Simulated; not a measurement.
**Scatterers in a linear C chain**

Wanted: T(E), conductance and thermopower of the chain with each of a few defects.

Program: an electronic-structure code. Level of theory: DFT PBEsol, plane waves, PAW; relaxation of a chain's period, in the first sound run; inputs show where later runs differ. Results are calculated unless marked as measured.

### Step 1. The starting structure

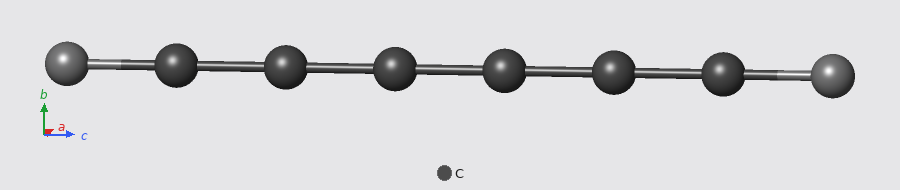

The cell as given, from the side, with the c axis across the page (carbon dark grey). 1×1×5 cells are drawn. Some periodic images of atoms are drawn too.

The cell holds 1 atom: 1 C. Cell: a = 7.500 Å, b = 7.500 Å, c = 1.414 Å, α = 90.0°, β = 90.0°, γ = 90.0°. Vacuum lies along a and b. The structure's axis is c.

### Step 2. Relaxing the period

Band widths follow the bond lengths, so the chain is relaxed first. The atoms and the third cell vector are free; the box across stays fixed as vacuum. Moments are seeded so that a magnetic state can form if it lies lower. A Fermi-Dirac smearing is set since the result may be a metal. The pressure printed is a third of the stress's trace over the whole box, vacuum included; only the stress along the axis is relaxed.

Input file input.yaml:

```yaml
crystal:
  lattice:
    - [7.5, 0.0, 0.0]
    - [0.0, 7.5, 0.0]
    - [0.0, 0.0, 1.4136]
  atoms:
    - { symbol: C, position: [0.5, 0.5, 0.0], spin: 0.3 }
magnetization:
  spin_polarized: true
kpoints:
  mp_grid: { grid: [1, 1, 57] }
scf:
  occupations: { method: fermi_dirac, width: 0.05 }
hamiltonian:
  xc: pbesol
relax:
  cell: { fix: [a, b, alpha, beta, gamma] }
  max_steps: 60
```

Started as:

```bash
$ dft run input.yaml --threads 4 --pin off --max-ram 8192MiB --backend cpu --events-out ev --progress --plain --runs-dir out
```

Numbers of over 12 decimals in the logs are rounded to 6 here.

The log of the run:

```text
Engine: dft, aarch64-unknown-linux-gnu
Pseudopotentials: kind: paw
Pseudopotential: C, paw, valence charge 4, recommended cutoff 420 eV (normal), C.paw
Functional definition: PBEsol
  exchange = pbesol_x
  correlation = pbesol_c
Crystal: 1 atoms, lattice volume = 79.515 Å³
Basis set: ecut = 420 eV, 1581 PW (Γ), exchange–correlation on 108×108×20 points (8 copies of the dense FFT grid, shifted against one another)
Bands: 7, of which v1, the nominal top of the filled ones, is band 2 counted from 1 (1 counted from 0)
Symmetry: 16 space group operations
Space group: P4/mmm (ITA 123), of the structure as read, at distance tolerance 4.3e-5 Å
Magnetic group: BNS 123.339 (UNI 999), of the structure as read, at distance tolerance 4.3e-5 Å
k-points: 29 of 57
Non-local potential: C, projectors of the file, l = 0: 2, l = 1: 2, l = 2: 1
PAW form: soft (Blöchl's): semilocal exchange-correlation on the pseudo side does not see the compensation charge
PAW frozen core: C, regenerated for the run's functional, and the local potential with it (the file was generated under x = pbe(κ = 0.804, μ = 0.219515), c = pbe(β = 0.066725))
PAW one-centre angular grid: C, 110 points (default); XC on 64 Gauss nodes
Initial density: superposition of atomic densities (neutral atoms: chi_scale 0, normalization atom)
Starting moments: Σ|m| = 0.3 μB on 1 of 1 site
Initial wavefunctions: pseudopotential atomic-orbital guess
Functional: x = pbesol(κ = 0.804, μ = 0.123457), c = pbesol(β = 0.046)
SCF iter   1: F=—  HF=-245.303967 eV  |F-HF|=—  |Δ(HF+E_count)|=         —  Δρ=1.98e-2 (↑1.34e-2 ↓1.98e-2)  dr2=7.07e-1  dr2_m=2.92e-2  M=0.042 μB ∫|m|=0.043 μB  β_m=0.30  ethr=3.10e-3  ⟨swp⟩=6.2  Hψ=3245  notcnv=0
preconditioner: auto → none  [insulator: Δε(μ)=0.439 eV  Ē_g=16.342 eV  σ=0.050 eV  W_gap=0.55  n_scr=8 (ndim 8)  ℏωp=7.3 eV  f_vac=0.680  D(μ)=0.41/eV (n_scr^D=4)  ε∞_Penn≈1.2]
SCF iter   2: F=—  HF=-245.113319 eV  |F-HF|=—  |Δ(HF+E_count)|=   1.91e-1  Δρ=1.21e-2 (↑8.38e-3 ↓1.21e-2)  dr2=2.08e-1  dr2_m=1.57e-2  M=0.036 μB ∫|m|=0.037 μB  β_m=0.30  ethr=3.10e-3  ⟨swp⟩=3.0  Hψ=1189  notcnv=0  defer=28
SCF iter   3: F=—  HF=-245.048879 eV  |F-HF|=—  |Δ(HF+E_count)|=   6.44e-2  Δρ=4.50e-3 (↑4.50e-3 ↓3.71e-3)  dr2=7.75e-3  dr2_m=7.97e-3  M=0.034 μB ∫|m|=0.035 μB  β_m=0.30  ethr=3.10e-3  ⟨swp⟩=2.1  Hψ=725  notcnv=0  defer=28
SCF iter   4: F=—  HF=-245.051986 eV  |F-HF|=—  |Δ(HF+E_count)|=   3.11e-3  Δρ=2.56e-3 (↑2.19e-3 ↓2.56e-3)  dr2=3.38e-4  dr2_m=4.06e-3  M=0.032 μB ∫|m|=0.033 μB  β_m=0.30  ethr=1.94e-4  ⟨swp⟩=2.7  Hψ=701  notcnv=0  defer=42
SCF iter   5: F=—  HF=-245.053623 eV  |F-HF|=—  |Δ(HF+E_count)|=   1.64e-3  Δρ=1.75e-3 (↑1.75e-3 ↓1.73e-3)  dr2=5.65e-6  dr2_m=2.20e-3  M=0.030 μB ∫|m|=0.030 μB  β_m=0.30  ethr=8.45e-6  ⟨swp⟩=2.5  Hψ=585  notcnv=0  defer=42
SCF iter   6: F=—  HF=-245.054572 eV  |F-HF|=—  |Δ(HF+E_count)|=   9.48e-4  Δρ=1.31e-3 (↑1.30e-3 ↓1.31e-3)  dr2=4.98e-7  dr2_m=1.24e-3  M=0.026 μB ∫|m|=0.026 μB  β_m=0.30  ethr=1.41e-7  ⟨swp⟩=2.1  Hψ=721  notcnv=0  defer=40
SCF iter   7: F=—  HF=-245.055103 eV  |F-HF|=—  |Δ(HF+E_count)|=   5.31e-4  Δρ=1.01e-3 (↑1.01e-3 ↓1.00e-3)  dr2=1.70e-9  dr2_m=7.36e-4  M=0.023 μB ∫|m|=0.023 μB  β_m=0.30  ethr=1.25e-8  ⟨swp⟩=2.5  Hψ=540  notcnv=0  defer=40
Mixer restart at iter 7: flushing history
spin-set hold released at iteration 7 (site moments contracting): the magnetisation degrees of freedom join the quasi-Newton model from the next iteration; the mixer history was flushed
SCF iter   8: F=—  HF=-245.055421 eV  |F-HF|=—  |Δ(HF+E_count)|=   3.18e-4  Δρ=7.88e-4 (↑7.88e-4 ↓7.88e-4)  dr2=9.09e-10  dr2_m=4.52e-4  M=0.020 μB ∫|m|=0.020 μB  β_m=0.60  ethr=4.24e-11  ⟨swp⟩=3.7  Hψ=692  notcnv=0  defer=40
SCF iter   9: F=—  HF=-245.055976 eV  |F-HF|=—  |Δ(HF+E_count)|=   5.55e-4  Δρ=1.75e-4 (↑1.75e-4 ↓1.75e-4)  dr2=2.99e-11  dr2_m=2.22e-5  M=0.006 μB ∫|m|=0.006 μB  β_m=0.82  ethr=2.27e-11  ⟨swp⟩=4.1  Hψ=740  notcnv=0  defer=41
SCF iter  10: F=—  HF=-245.056013 eV  |F-HF|=—  |Δ(HF+E_count)|=   3.71e-5  Δρ=2.95e-5 (↑2.95e-5 ↓2.95e-5)  dr2=1.21e-11  dr2_m=6.34e-7  M=0.001 μB ∫|m|=0.001 μB  β_m=0.91  ethr=1.00e-12  ⟨swp⟩=4.8  Hψ=804  notcnv=0  defer=41
SCF iter  11: F=—  HF=-245.056014 eV  |F-HF|=—  |Δ(HF+E_count)|=   8.63e-7  Δρ=2.95e-6 (↑2.95e-6 ↓2.88e-6)  dr2=8.92e-12  dr2_m=6.19e-9  M=-0.000 μB ∫|m|=0.000 μB  β_m=0.96  ethr=1.00e-12  ⟨swp⟩=4.2  Hψ=936  notcnv=0
SCF iter  12: F=—  HF=-245.056014 eV  |F-HF|=—  |Δ(HF+E_count)|=   8.58e-9  Δρ=3.71e-7 (↑3.71e-7 ↓3.22e-7)  dr2=7.73e-12  dr2_m=8.67e-11  M=0.000 μB ∫|m|=0.000 μB  β_m=0.87  ethr=1.00e-12  ⟨swp⟩=3.0  Hψ=798  notcnv=0
SCF iter  13: F=-245.056014 eV  HF=-245.056014 eV  |F-HF|=1.05e-12  |Δ(HF+E_count)|=  1.61e-10  Δρ=6.66e-8 (↑4.61e-8 ↓6.66e-8)  dr2=1.47e-12  dr2_m=2.14e-12  M=0.000 μB ∫|m|=0.000 μB  ethr=1.00e-12  ⟨swp⟩=2.0  Hψ=680  notcnv=0
WARN: the starting moments were not kept: the SCF closed with an absolute magnetisation of 2.0e-6 μB, where they sum to 0.3 μB in size (1 site). That is at most 0.1 of that sum. Measured as dr2_m measures the in/out step, that magnetisation stands 2.1e-12 eV from none, at or under the dr2_threshold of 1.0e-7 eV: it is no larger than a step whose dr2_m would equal this threshold. The system may hold no moment; this SC [...]
SCF 1 converged in 13 iterations: F = -245.056014 eV  dr2 = 1.47e-12
  greatest PAW one-centre occupation: 0.627 electrons in one spin orbital (limit 2), on the C atom at site 0 (counted from 0), in its partial waves of l = 0
relax step   1: F+E_penalty+E_count = -245.05601353 eV  Δ(F+E_penalty+E_count) = +0.000e0 eV  max|allowed force component| = 0.000e0 eV/Å  Δτ_max = 0.0000 Å  P = -6.720 GPa  Ω = 79.515 Å³  fix = [a, b, alpha, beta, gamma]  reactions: a +0.017, b +0.017 GPa  (13 SCF iters, dr2 threshold 1.00e-7 eV, accepted)
Crystal: 1 atoms, lattice volume = 75.639 Å³
Basis set: ecut = 420 eV, 1501 PW (Γ), exchange–correlation on 108×108×20 points (8 copies of the dense FFT grid, shifted against one another)
Initial density: handed on by an earlier stage of this run
Starting moments: Σ|m| = 0.3 μB on 1 of 1 site; this step starts from the density that it was given
Initial wavefunctions: those handed on with the density
iter 1 solved again at ethr=1.73e-3 eV; its pass at ethr=3.10e-3 eV (dr2=6.94e-2 eV) is discarded
SCF iter   1: F=—  HF=-245.479982 eV  |F-HF|=—  |Δ(HF+E_count)|=         —  Δρ=4.93e-3 (↑4.48e-3 ↓4.93e-3)  dr2=7.05e-2  dr2_m=8.19e-5  M=0.005 μB ∫|m|=0.005 μB  β_m=0.30  ethr=1.73e-3  ⟨swp⟩=1.0  Hψ=4200  notcnv=0
[...]
iter 6 did not close the SCF: its close was put off for a magnetic moment that had not settled (scf_convergence_deferred on its scf_iter line)
SCF iter   6: F=-245.587256 eV  HF=-245.587256 eV  |F-HF|=1.24e-8  |Δ(HF+E_count)|=   4.44e-7  Δρ=4.84e-6 (↑4.84e-6 ↓4.68e-6)  dr2=1.13e-9  dr2_m=1.43e-8  M=0.000 μB ∫|m|=0.000 μB  β_m=0.96  ethr=2.60e-10  ⟨swp⟩=3.9  Hψ=922  notcnv=0
iter 7 did not close the SCF: its close was put off for a magnetic moment that had not settled (scf_convergence_deferred on its scf_iter line)
SCF iter   7: F=-245.587256 eV  HF=-245.587256 eV  |F-HF|=1.90e-11  |Δ(HF+E_count)|=   2.43e-8  Δρ=2.29e-7 (↑2.22e-7 ↓2.29e-7)  dr2=5.69e-11  dr2_m=1.29e-11  M=-0.000 μB ∫|m|=0.000 μB  β_m=0.95  ethr=2.82e-11  ⟨swp⟩=1.3  Hψ=1150  notcnv=0
SCF iter   8: F=-245.587256 eV  HF=-245.587256 eV  |F-HF|=5.68e-14  |Δ(HF+E_count)|=  1.34e-12  Δρ=1.69e-8 (↑1.66e-8 ↓1.69e-8)  dr2=1.53e-13  dr2_m=1.57e-13  M=0.000 μB ∫|m|=0.000 μB  ethr=1.42e-12  ⟨swp⟩=1.0  Hψ=1050  notcnv=0
the starting moments were not kept: the SCF closed with an absolute magnetisation of 1.6e-7 μB, where they sum to 0.3 μB in size (1 site). That is at most 0.1 of that sum. Measured as dr2_m measures the in/out step, that magnetisation stands 1.8e-14 eV from none, at or under the dr2_threshold of 1.0e-7 eV: it is no larger than a step whose dr2_m would equal this threshold.
SCF 3 converged in 8 iterations: F = -245.587256 eV  dr2 = 1.53e-13
  greatest PAW one-centre occupation: 0.696 electrons in one spin orbital (limit 2), on the C atom at site 0 (counted from 0), in its partial waves of l = 0
relax step   3: F+E_penalty+E_count = -245.58725585 eV  Δ(F+E_penalty+E_count) = -1.375e-1 eV  max|allowed force component| = 0.000e0 eV/Å  Δτ_max = 0.0000 Å  P = +0.428 GPa  Ω = 71.762 Å³  energy of the carried Pulay correction = +2.367e-3 eV  fix = [a, b, alpha, beta, gamma]  reactions: a +0.032, b +0.032 GPa  (8 SCF iters, dr2 threshold 1.00e-7 eV, accepted)
[...]
relax step   4: F+E_penalty+E_count = -245.58832128 eV  Δ(F+E_penalty+E_count) = -1.065e-3 eV  max|allowed force component| = 0.000e0 eV/Å  Δτ_max = 0.0000 Å  P = +0.010 GPa  Ω = 72.081 Å³  energy of the carried Pulay correction = +2.263e-3 eV  fix = [a, b, alpha, beta, gamma]  reactions: a +0.032, b +0.032 GPa  (7 SCF iters, dr2 threshold 1.00e-7 eV, accepted)
[...]
relax step   5: F+E_penalty+E_count = -245.58694512 eV  Δ(F+E_penalty+E_count) = +1.376e-3 eV  max|allowed force component| = 0.000e0 eV/Å  Δτ_max = 0.0000 Å  P = -0.014 GPa  Ω = 72.081 Å³  fix = [a, b, alpha, beta, gamma]  reactions: a +0.012, b +0.012 GPa  stress off target by 6.72e-2 GPa on what of the cell is left free  SCF on the basis re-selected at this cell (its energy is not comparable with the rows above)  (5 SCF iters)
[...]
relax step   6: F+E_penalty+E_count = -245.58695515 eV  Δ(F+E_penalty+E_count) = -1.003e-5 eV  max|allowed force component| = 0.000e0 eV/Å  Δτ_max = 0.0000 Å  P = +0.008 GPa  Ω = 72.064 Å³  energy of the carried Pulay correction = +6.409e-6 eV  fix = [a, b, alpha, beta, gamma]  reactions: a +0.012, b +0.012 GPa  (6 SCF iters, dr2 threshold 1.13e-8 eV, accepted)
iter 1 solved again at ethr=6.42e-8 eV; its pass at ethr=3.10e-3 eV (dr2=2.57e-6 eV) is discarded
SCF iter   1: F=—  HF=-245.586953 eV  |F-HF|=—  |Δ(HF+E_count)|=         —  Δρ=2.77e-7 (↑2.75e-7 ↓2.77e-7)  dr2=1.82e-11  dr2_m=5.66e-14  M=0.000 μB ∫|m|=0.000 μB  β_m=0.30  ethr=6.42e-8  ⟨swp⟩=3.3  Hψ=4457  notcnv=0
eigensolver tolerance schedule: the retry pair's looser diagonalisation over-reported the residual by 140827.66 of it (diagonalisation noise at an unbounded share of the residual, at the tolerance the schedule requests for it); recorded, not acted on — ethr = c·dr2/N_el stays at c = 1.0e-1
preconditioner: auto → none  [insulator: Δε(μ)=0.744 eV  Ē_g=19.241 eV  σ=0.050 eV  W_gap=0.75  n_scr=12 (ndim 8)  ℏωp=8.7 eV  f_vac=0.734  D(μ)=0.53/eV (n_scr^D=4)  ε∞_Penn≈1.2]
SCF iter   2: F=—  HF=-245.586953 eV  |F-HF|=—  |Δ(HF+E_count)|=   5.31e-7  Δρ=1.87e-7 (↑1.86e-7 ↓1.87e-7)  dr2=7.88e-12  dr2_m=7.57e-14  M=0.000 μB ∫|m|=0.000 μB  β_m=0.52  ethr=1.00e-12  ⟨swp⟩=3.6  Hψ=1526  notcnv=0
SCF iter   3: F=-245.586953 eV  HF=-245.586953 eV  |F-HF|=5.66e-12  |Δ(HF+E_count)|=  5.64e-11  Δρ=5.34e-8 (↑5.09e-8 ↓5.34e-8)  dr2=7.96e-13  dr2_m=2.31e-14  M=0.000 μB ∫|m|=0.000 μB  ethr=1.00e-12  ⟨swp⟩=3.6  Hψ=1275  notcnv=0
the starting moments were not kept: the SCF closed with an absolute magnetisation of 1.9e-7 μB, where they sum to 0.3 μB in size (1 site). That is at most 0.1 of that sum. Measured as dr2_m measures the in/out step, that magnetisation stands 2.2e-14 eV from none, at or under the dr2_threshold of 1.0e-11 eV: it is no larger than a step whose dr2_m would equal this threshold.
SCF 7 converged in 3 iterations: F = -245.586953 eV  dr2 = 7.96e-13
relax step   7: F+E_penalty+E_count = -245.58695265 eV  Δ(F+E_penalty+E_count) = +2.508e-6 eV  max|allowed force component| = 0.000e0 eV/Å  Δτ_max = 0.0000 Å  P = +0.008 GPa  Ω = 72.064 Å³  fix = [a, b, alpha, beta, gamma]  reactions: a +0.012, b +0.012 GPa  stress off target by 8.50e-4 GPa on what of the cell is left free  SCF on the basis re-selected at this cell (its energy is not comparable with the rows above)  (3 SCF iters)
basis re-selected at this cell: Δ(F+E_penalty+E_count) = +2.508e-6 eV, ΔP = +0.000 GPa vs the last step (what re-selecting the basis moved, of the pressure what is left beyond the Pulay correction that the steps carried, after the strain that the cell walked since its last selection, with what the two solves' SCF thresholds leave and, on support functions, any second-order correction that the steps lacked; it is no measure of the basis error at this ecutwfc). This SCF's stress stands 8.50e-4 GPa from its target on what of the cell is left free (relax.cell.stress_tol is 5.00e-2 GPa) and its largest allowed force component is 0.00e0 eV/Å (relax.f_tol is 1.00e-2 eV/Å): [rest of the remark cut]
SCF converged after 3 iterations
Magnetization: 0.0000 μB (2.0000 up, 2.0000 down)
Absolute magnetization: 0.0000 μB (∫|ρ↑−ρ↓|, with the PAW one-centre terms)
Spin contamination: 0.0000 ħ² per cell (⟨S²⟩ above its minimum at these occupations)
Per-site moments (μB) at R_I (Å): [(6.103317937363537e-8, 0.528466)]
Free energy (F): -245.586953 eV
Harris-Foulkes:  -245.586953 eV  (|F-HF|=5.66e-12)
Internal energy: -245.583006 eV  (E = F + TS)
E sigma→0 (E₀):  -245.584979 eV
Entropy (-TS):   -0.003946 eV (-3.946 meV/atom)
Fermi energy:    -3.962766 eV
--- Per-component energies (eV) ---
  E_band       = -48.283965
  E_kinetic    = 88.336036
  E_local      = -462.643658  (includes V_loc(G=0)·N_el)
  E_nonlocal   = 28.033517
  E_hartree    = 181.077481
  E_xc         = -46.126360
  E_vxc        = -57.143164  (∫ρ·V_xc dr)
  E_paw        = -95.550897  (= ΣΔE_a)
  E_vpaw       = -7.021660  (= ΣTr[D̂ρ^β])
  E_aug_tail   = 0.000009  (compensation charges beyond the density's cutoff)
  E_ewald      = 61.269765
  E_core_change = 0.021101  (= ΣΔE_core)
  E_smearing   = -0.003946  (= −TS)
  E_closure    = 0.000000  (closes the sum)
  Σ components = -245.586953   (vs F -245.586953, Δ=0.00e0)
--- Forces (eV/Å), atoms counted from 1 ---
  atom   1  C      0.00000000    -0.00000000     0.00000000
  max |Σ_I F_I| component: 7.89e-30 eV/Å
--- Stress (GPa, compression-positive) ---
        0.012172       0.000000       0.000000
        0.000000       0.012172       0.000000
        0.000000       0.000000      -0.000850
  P = ⅓ Tr σ = 0.0078 GPa (0.078 kbar)
--- Relaxed structure (5 steps of the walk, 5 accepted, 2 SCFs on fresh bases) ---
  F+E_penalty+E_count = -245.58695265 eV   max|allowed force component| = 0.000e0 eV/Å   (the final SCF, on the basis selected at the relaxed cell)
  cell:  # Å, volume = 72.0635 Å³
    - [7.5, 0.0, 0.0]
    - [0.0, 7.5, 0.0]
    - [0.0, 0.0, 1.281130]
  atoms:
    - { symbol: C, position: [0.5, 0.5, 0.0] }
```

Elapsed: 5.3 s, on 4 threads of Arm Neoverse V2, shared host; peak memory 0.3 GiB; 18 s of CPU time.

Step by step:

```csv
step,energy less that of the first step (eV),largest force component (eV/Å),pressure (GPa),volume (Å³)
1,0.0000,0.0000,-6.72,79.52
2,-0.3937,0.0000,-3.86,75.64
3,-0.5312,0.0000,0.43,71.76
4,-0.5323,0.0000,0.01,72.08
5*,-0.5309,0.0000,-0.01,72.08
6,-0.5309,0.0000,0.01,72.06
7*,-0.5309,0.0000,0.01,72.06
```

Relaxation steps marked * repeat the geometry before them on a plane-wave basis chosen anew for their cell, so energy and pressure can jump there.

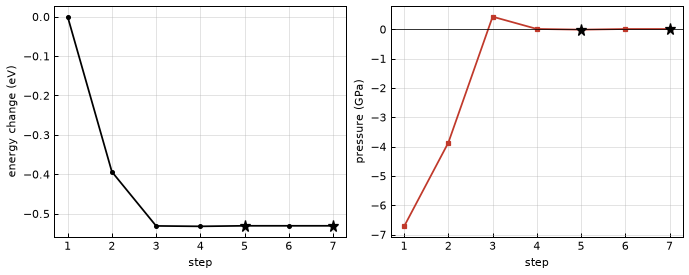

Energy and pressure along the relaxation. Stars mark steps on a basis chosen anew.

```csv
cell as run,before,after,change
c (Å),1.414,1.281,-9.4 %
```

The relaxed structure:

```
C
1.0
     7.50000    0.00000    0.00000
     0.00000    7.50000    0.00000
     0.00000    0.00000    1.28113
C
1
Cartesian
  3.7500 3.7500 0.0000
```

This step gave:

```yaml
energy_at_zero_smearing: -245.5850 eV
cell_length_along_the_wire: 1.281 Å
```

The cell's length comes to 1.281 Å with no moment.

### Step 3. Bands of the perfect wire

This step: DFT PBEsol, plane waves, PAW; channels and complex bands of a perfect chain.

At the relaxed period the Bloch states of the perfect chain are found at each energy: those that move forward count the open channels, and those that decay describe how a disturbance dies away inside the wire itself. An energy step of 0.035 eV is under the 0.039 eV that the program asks for its thermal average at 300 K.

input.yaml, the sections that differ from step 2:

```yaml
crystal:
  lattice:
    - [7.5, 0.0, 0.0]
    - [0.0, 7.5, 0.0]
    - [0.0, 0.0, 1.2811296275]
  atoms:
    - { symbol: C, position: [0.5, 0.5, 0.0] }
kpoints:
  mp_grid: { grid: [1, 1, 63] }
output:
  transmission:
    e_range: [-2, 2]
    de: 0.035
    kmesh: [1, 1]
    reduced_basis: true
    leads: [[0, 0]]
# scf, hamiltonian: as in step 2
# magnetization: removed
# relax: removed
```

The log of the run:

```text
[...]
Crystal: 1 atoms, lattice volume = 72.064 Å³
Basis set: ecut = 420 eV, 1389 PW (Γ)
Bands: 6, of which v1, the nominal top of the filled ones, is band 2 counted from 1 (1 counted from 0)
Symmetry: 16 space group operations
[...]
k-points: 32 of 63
[...]
SCF iter   1: F=—  HF=-245.585114 eV  |F-HF|=—  |Δ(HF+E_count)|=         —  Δρ=3.01e-3  dr2=2.47e-3  ethr=1.77e-3  ⟨swp⟩=5.6  Hψ=1647  notcnv=0
[...]
SCF iter   6: F=-245.587383 eV  HF=-245.587383 eV  |F-HF|=8.67e-12  |Δ(HF+E_count)|=   1.93e-9  Δρ=1.44e-7  dr2=1.37e-11  ethr=4.26e-12  ⟨swp⟩=2.8  Hψ=761  notcnv=0
SCF 1 converged in 6 iterations: F = -245.587383 eV  dr2 = 1.37e-11
[...]
transmission: 2 of 12 steps passed
transmission: 4 of 12 steps passed
[...]
transmission: 12 of 12 steps passed
SCF converged after 6 iterations
Free energy (F): -245.587383 eV
[...]
Internal energy: -245.583812 eV  (E = F + TS)
E sigma→0 (E₀):  -245.585598 eV
Entropy (-TS):   -0.003571 eV (-3.571 meV/atom)
Fermi energy:    -3.723891 eV
[...]
--- Band table (eV; the first three rows and the last of 32) ---
[...]
--- Transmission ---
  basis      : 497 plane waves across, 2 finite elements along
  points     : 1, standing for a mesh of 1 x 1
  filling    : by the input's occupations and mesh, since the crystals that have channels conduct as metals do. If one of these is a semiconductor, that mesh has misplaced its level
  energies   : 115 from -2.000000 to 1.990000 eV about the Fermi level, 0.035000 eV apart; the leads are filled to 0.000000 eV, and channels, transmission and decay are at -0.005000 eV
  crystal 0  : C1, at the sites [0, 0], period 1.2811 Å: whole cells are its period
    offset         : up to 0.0000 Å between an atom of the period and one for which it stands
    filled         : 112.8 meV over the level at which it is neutral
    channels       : 2.000000e0 a spin
    conductance    : 2.7549e14 S/m² at 300 K; may be off by some 0.0 % by where its bands' edges are placed, 0.0 % from the distance to neutral
```

The job ended after 4.1 s (4 threads; peak memory 0.33 GiB).

Numbers from this step:

```
energy at zero smearing                                  : -245.5856 eV
channels at the energy nearest the Fermi level, one spin : 2
conductance of the lead as this run defines it           : 2.000 G₀
band gap                                                 : 0 eV
```

The open channels of the lead, one spin stays at 2 for energy from -2 to 1.99 eV.

The slowest values at each energy, most degenerate partners merged, listed up to 1.5 1/Å. The Im kz of the slowest decaying states by energy, zero at the Fermi level:

```csv
energy (eV),decay 1 (Å⁻¹),decay 2 (Å⁻¹),decay 3 (Å⁻¹),decay 4 (Å⁻¹)
-2.000,0.877,1.28,1.48,-
-1.510,0.881,1.23,1.43,1.48
-0.985,0.882,1.17,1.38,1.43
-0.495,0.880,1.11,1.34,1.39
-0.005,0.876,1.05,1.29,1.34
0.485,0.869,0.987,1.24,1.29
1.010,0.859,0.912,1.18,1.24
1.500,0.836,0.848,1.12,1.18
```

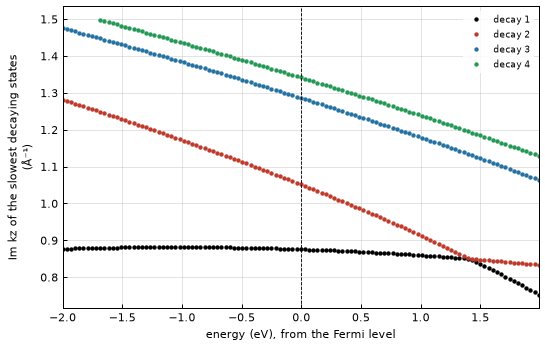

Im kz of the slowest decaying states, plotted against energy.

By hand: the program gives 2.7549 × 10^14 S/m² over the cell's cross-section of 56.25 Å² = 5.625 × 10^-19 m², so one cell conducts 1.550 × 10^-4 S. Divided by G0 = 2e²/h = 7.748 × 10^-5 S this is 2.00 G0, a resistance of 6.45 kΩ.

At the computed energy nearest the Fermi level there are 2 channels a spin, and the thermal average gives 2.00 G₀.

(Continued in part 2 of 4.)

[Logs are printed without paths, hosts, clocks, repeated set-up lines and the standing remarks that a program may print on its own settings, such as how far it seeks lower states.]

[Hosts, paths, dates, database ids (printed as entryN), source tags and the programs' standing remarks are cut or masked in the printed files.]
